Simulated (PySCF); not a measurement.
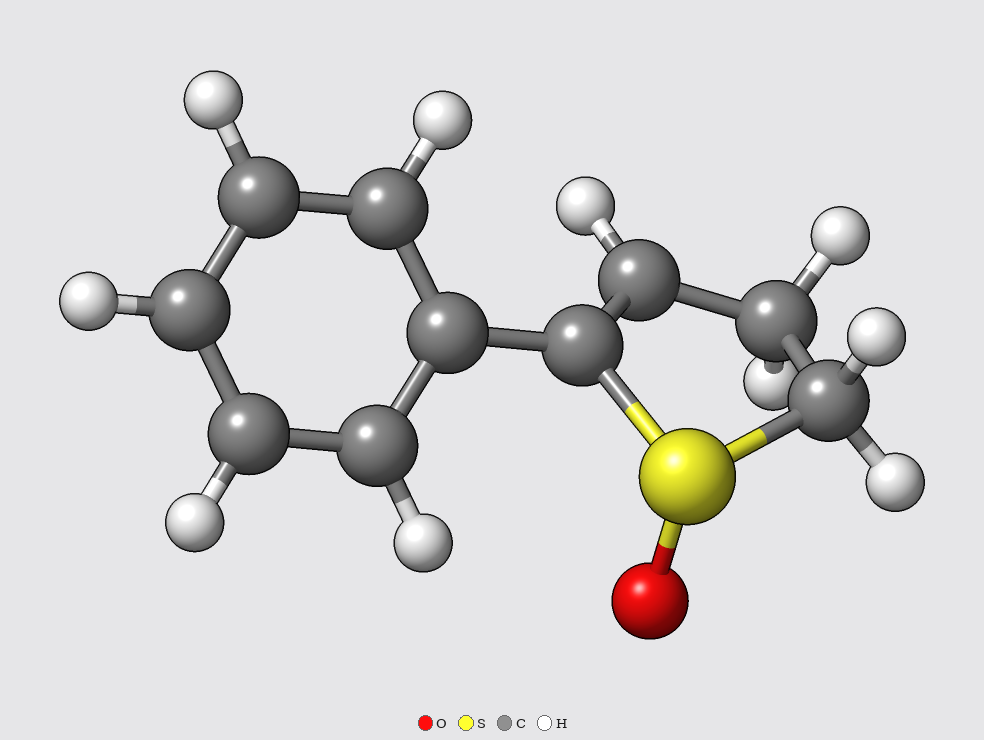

Simulated data, not a measurement (program: PySCF).

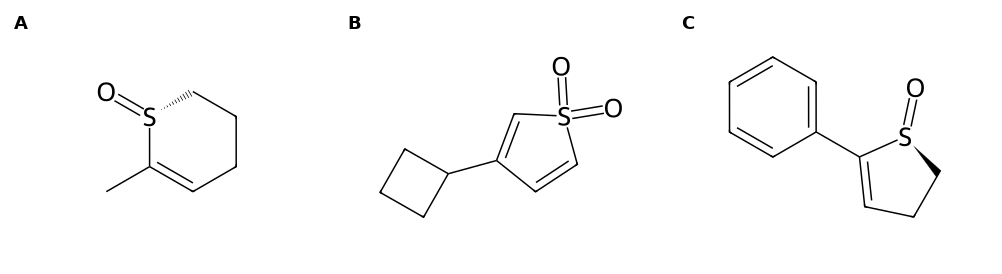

Which structural formula matches the 3D model?

Answer. C, `O=[S@]1CCC=C1c1ccccc1`.

Cost: 3 timed runs behind this (inputs of 18 to 22 atoms) took 75 s to 3.2 min of wall time each, on 1 to 2 threads of various AMD EPYC processors. The hosts were shared, so the times are rough.
